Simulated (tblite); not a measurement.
# GFN2-xTB run of CH8O2Si2 (SMILES O[SiH2]CO[SiH3])

Aim: the energy change on altering one bond length of CH8O2Si2 at GFN2-xTB, from 2 runs. 

Program for the calculation: tblite 0.8.0.

22 further runs of the same task are left out: 22 set aside as unsound or not needed.

## 1. The system as given

The species is CH8O2Si2 (13 atoms), meant as a singlet with charge 0. SMILES: `O[SiH2]CO[SiH3]`. The shape was relaxed beforehand at GFN2-xTB. This is one conformer, not always the lowest.

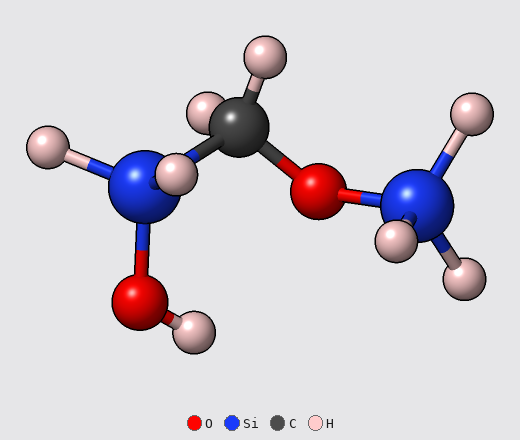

The structure, seen from a chosen angle (oxygen red, silicon blue, carbon dark grey, hydrogen pink).

## 2. Vibrational wavenumbers at GFN2-xTB

geom.xyz reads:

```xyz
13

O     -1.988062     1.190203    -0.263204
Si    -1.271992     0.599817     1.064481
C      0.617803     0.589886     0.755596
O      0.881537     0.237193    -0.587987
Si     1.065988    -1.220699    -1.257174
H     -1.530870     1.154080    -1.101966
H     -1.723502    -0.770417     1.310074
H     -1.598707     1.513820     2.150667
H      1.044363     1.587327     0.898407
H      1.147161    -0.084973     1.431554
H      1.363907    -0.796673    -2.617217
H     -0.157343    -2.027631    -1.166494
H      2.149716    -1.971933    -0.616748
```

calc.py reads:

```python
# GFN2-xTB harmonic vibrations
import json
import numpy as np
from tblite.interface import Calculator
from tblite.interface import symbols_to_numbers
from ase.data import atomic_masses

symbols = list(map(str, np.loadtxt("geom.xyz", skiprows=2, usecols=0, dtype=str, ndmin=1)))
numbers = np.array(symbols_to_numbers(symbols))
positions = np.loadtxt("geom.xyz", skiprows=2, usecols=(1, 2, 3), ndmin=2) / 0.52917721

calculator = Calculator("GFN2-xTB", numbers, positions, charge=0, uhf=0)
calculator.set("verbosity", 0)
calculator.set("accuracy", 0.01)
res = calculator.singlepoint()
h = 0.005  # bohr
n = positions.size
H, D = np.zeros((n, n)), np.zeros((n, 3))
for a in range(n):
    g, d = [], []
    for sign in (1, -1):
        x = positions.ravel().copy()
        x[a] += sign * h
        calculator.update(x.reshape(-1, 3))
        y = calculator.singlepoint()
        g.append(y.get('gradient').ravel())
        d.append(y.get('dipole'))
    H[a], D[a] = (g[0] - g[1]) / (2 * h), (d[0] - d[1]) / (2 * h)
mass = np.repeat(atomic_masses[numbers], 3)
H = (H + H.T) / 2 / np.sqrt(np.outer(mass, mass))
# project out translations and rotations
com = positions - atomic_masses[numbers] @ positions / atomic_masses[numbers].sum()
T = [np.tile(v, len(numbers)) for v in np.eye(3)] + [np.cross(com, v).ravel() for v in np.eye(3)]
U, sv, _ = np.linalg.svd((np.array(T) * np.sqrt(mass)).T)
Q = U[:, (sv > 1e-3 * sv.max()).sum():]
w, V = np.linalg.eigh(Q.T @ H @ Q)
freq = np.sign(w) * np.sqrt(np.abs(w)) * 5140.487
inten = (((Q @ V).T / np.sqrt(mass)) @ D) ** 2
inten = inten.sum(axis=1) * 974.88
print(f"E = {res.get('energy'):.8f} Eh, max gradient {np.abs(res.get('gradient')).max():.2e} Eh/bohr")
print("mode   frequency/cm^-1   IR/(km/mol)")
for i, (v, s) in enumerate(zip(freq, inten), 1):
    print(f"{i:4d} {v:14.2f} {s:14.3f}")
zpe = freq[freq > 0].sum() / 2 / 219474.63
print(f"imaginary modes: {(freq < -10).sum()}, zero-point energy {zpe:.6f} Eh = {zpe * 627.5095:.4f} kcal/mol")
out = {k: np.asarray(res.get(k)).tolist() for k in ("energy", "gradient", "charges", "dipole", "orbital-energies", "orbital-occupations")}
out.update(symbols=symbols, positions=(positions * 0.529177210903).tolist(), frequencies=freq.tolist(), intensities=inten.tolist(), zpe=zpe)
json.dump(out, open("results.json", "w"))
```

Launch:

```sh
$ python calc.py
```

Standard output:

```text
E = -17.90797656 Eh, max gradient 2.64e-05 Eh/bohr
mode   frequency/cm^-1   IR/(km/mol)
   1          30.42          0.348
   2          59.74          3.254
   3         118.84          0.688
   4         163.63          7.523
   5         229.22         19.355
   6         238.07         81.317
   7         319.52         33.648
   8         504.62         44.356
   9         588.20         18.621
  10         600.77         67.614
  11         629.17         58.577
  12         681.01         54.546
  13         715.39         58.135
  14         747.87        269.384
  15         764.99         54.153
  16         785.09        277.093
  17         801.68         30.814
  18         806.06        351.456
  19         828.24        335.041
  20         850.26        249.364
  21         919.83        202.436
  22        1134.19        158.478
  23        1219.13         42.742
  24        1283.79          6.037
  25        1482.66          1.758
  26        2201.63        365.934
  27        2240.28        151.941
  28        2256.71        411.536
  29        2319.29        279.984
  30        2330.29        257.714
  31        2924.42         56.185
  32        2945.79         39.014
  33        3627.65         31.972
imaginary modes: 0, zero-point energy 0.085086 Eh = 53.3923 kcal/mol
```

Run time: 1.9 s. Hardware: 1 thread of Intel Xeon at 2.50GHz (Skylake/Cascade Lake), shared host.

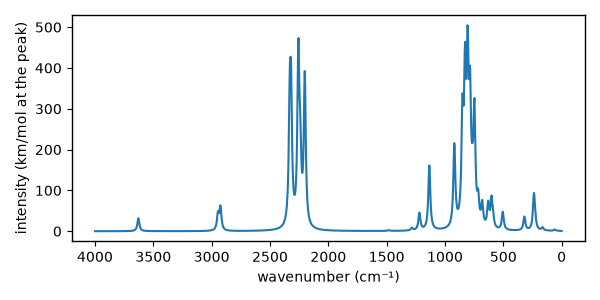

Harmonic infrared spectrum, unscaled, lines broadened by 10 cm⁻¹.

## 3. The distorted shape: energy and forces at GFN2-xTB

run.py reads:

```python
"""GFN2-xTB energy and gradient"""
import json
import numpy as np
from tblite.interface import Calculator

symbols = ["O", "Si", "C", "O", "Si", "H", "H", "H", "H", "H", "H", "H", "H"]
numbers = np.array([8, 14, 6, 8, 14, 1, 1, 1, 1, 1, 1, 1, 1])
positions = np.array([  # bohr
    [-4.178691, 2.575600, 0.394785],
    [-2.868279, 1.194929, 2.792167],
    [0.695688, 1.063347, 2.192878],
    [1.121046, 0.371651, -0.355569],
    [1.697242, -2.381529, -1.541731],
    [-2.948521, 2.540056, -2.018870],
    [-3.828619, -1.387231, 3.044880],
    [-3.410139, 2.770337, 4.980073],
    [1.565510, 2.922781, 2.446328],
    [1.668821, -0.238674, 3.463133],
    [1.969552, -1.640983, -4.176879],
    [-0.391699, -4.156965, -1.122779],
    [3.987742, -3.491158, -0.444481],
])

calc = Calculator("GFN2-xTB", numbers, positions, charge=0, uhf=0)
calc.set("accuracy", 0.1)
calc.add("spin-polarization", 1.0)
sp = calc.singlepoint()

print(f"E(total): {sp.get('energy') * 627.5095:.8f} kcal/mol")
eps = np.atleast_2d(sp.get("orbital-energies")) * 27.211386
occ = np.atleast_2d(sp.get("orbital-occupations"))
filled = occ.sum(axis=0) if eps.shape[0] == 1 else occ[0]
homo = np.nonzero(filled > 0.5)[0].max()
print("  MO   occupation   energy/eV")
for i in range(max(0, homo - 4), min(eps.shape[1], homo + 5)):
    print(f"{i + 1:4d} {filled[i]:10.4f} {eps[0, i]:12.4f}")
mu = sp.get("dipole") * 2.541746
print(f"Dipole moment: {np.linalg.norm(mu):.4f} D, components " + " ".join(f"{c:.4f}" for c in mu))
q = sp.get("charges")
g = sp.get("gradient")
print("atom     charge      dE/dx        dE/dy        dE/dz   (Eh/bohr)")
for i, s in enumerate(symbols):
    print(f"{s:<2}{i + 1:<3} {q[i]:9.4f} {g[i, 0]:12.7f} {g[i, 1]:12.7f} {g[i, 2]:12.7f}")
print(f"gradient norm {np.linalg.norm(g):.6f} Eh/bohr")
out = {k: np.asarray(sp.get(k)).tolist() for k in ("energy", "gradient", "charges", "dipole", "orbital-energies", "orbital-occupations")}
out.update(symbols=symbols, positions=(positions * 0.529177210903).tolist())
json.dump(out, open("results.json", "w"))
```

Launch:

```sh
$ python run.py
```

Standard output:

```text
------------------------------------------------------------
  cycle        total energy    energy error   density error
------------------------------------------------------------
      1     -17.48341935700  -1.7609789E+01   2.4941900E-01
      2     -17.82452732970  -3.4110797E-01   1.0914246E-01
      3     -17.83318982648  -8.6624968E-03   7.5429955E-02
      4     -17.83172549013   1.4643364E-03   2.5201122E-02
      5     -17.83711692103  -5.3914309E-03   1.3393850E-02
      6     -17.83768311308  -5.6619205E-04   4.6244543E-03
      7     -17.83768577817  -2.6650913E-06   1.8381448E-03
      8     -17.83769828681  -1.2508639E-05   1.0342434E-03
      9     -17.83770002211  -1.7352986E-06   2.2621960E-04
     10     -17.83770018417  -1.6205914E-07   1.0922188E-04
     11     -17.83770019708  -1.2912576E-08   4.4450112E-05
     12     -17.83770019665   4.2626880E-10   4.1020674E-05
     13     -17.83770021541  -1.8759454E-08   5.0648487E-06
     14     -17.83770021553  -1.1781864E-10   1.9501676E-06
------------------------------------------------------------

 total:                                   0.028 sec
E(total): -11193.32634340 kcal/mol
  MO   occupation   energy/eV
  12     1.0000     -11.9210
  13     1.0000     -11.4720
  14     1.0000     -11.4139
  15     1.0000     -11.3587
  16     1.0000     -10.4239
  17     0.0000      -7.6609
  18     0.0000      -4.7511
  19     0.0000      -4.4094
  20     0.0000      -4.2945
Dipole moment: 0.8660 D, components 0.8039 -0.3206 -0.0295
atom     charge      dE/dx        dE/dy        dE/dz   (Eh/bohr)
O 1     -0.4142   -0.0415420    0.0030945    0.0724281
Si2      0.4917    0.0031619   -0.0040011    0.0154455
C 3     -0.0239   -0.0008434    0.0002280    0.0005067
O 4     -0.3936    0.0007932   -0.0014779   -0.0009546
Si5      0.5003    0.0007223    0.0002728   -0.0004528
H 6      0.3130    0.0377488    0.0020429   -0.0858258
H 7     -0.0890   -0.0005717    0.0005238   -0.0009700
H 8     -0.0749   -0.0000712   -0.0009791   -0.0011599
H 9      0.0139    0.0005538    0.0002373    0.0001880
H 10    -0.0131    0.0003420    0.0002531    0.0003362
H 11    -0.1030   -0.0000469   -0.0000935    0.0000602
H 12    -0.1052   -0.0002281   -0.0001236    0.0002217
H 13    -0.1019   -0.0000188    0.0000226    0.0001767
gradient norm 0.126693 Eh/bohr
```

Wall time 0.38 s (1 thread of Intel Xeon at 2.50GHz (Skylake/Cascade Lake), shared host).

## 4. What came out

Level: GFN2-xTB.

| quantity | value |
| --- | --- |
| first shape: total energy | -17.90798 Eh |
| first shape: dipole moment | 0.65 D |
| first shape: HOMO energy | -10.50 eV |
| first shape: LUMO energy | -4.96 eV |
| first shape: HOMO–LUMO gap | 5.54 eV |
| first shape: largest force on an atom | 0.002 eV/Å |
| first shape: lowest harmonic wavenumber | 30 cm⁻¹ |
| first shape: highest harmonic wavenumber | 3628 cm⁻¹ |
| first shape: zero-point energy | 223.4 kJ/mol |
| distorted shape: total energy | -17.83770 Eh |
| distorted shape: dipole moment | 0.87 D |
| distorted shape: HOMO energy | -10.42 eV |
| distorted shape: LUMO energy | -7.66 eV |
| distorted shape: HOMO–LUMO gap | 2.76 eV |
| distorted shape: largest force on an atom | 4.823 eV/Å |
| energy change with the O1–H6 bond stretched from 0.956 to 1.434 Å | 1.912 eV |

In words: With the O1–H6 bond stretched from 0.956 to 1.434 Å the energy rises by 1.91 eV (44 kcal/mol). All 33 modes (first shape) are real, so the shape is a minimum at this level. Mulliken charges (first shape) run from -0.46 on O1 to +0.51 on Si2. Mulliken charges (distorted shape) run from -0.41 on O1 to +0.50 on Si5.
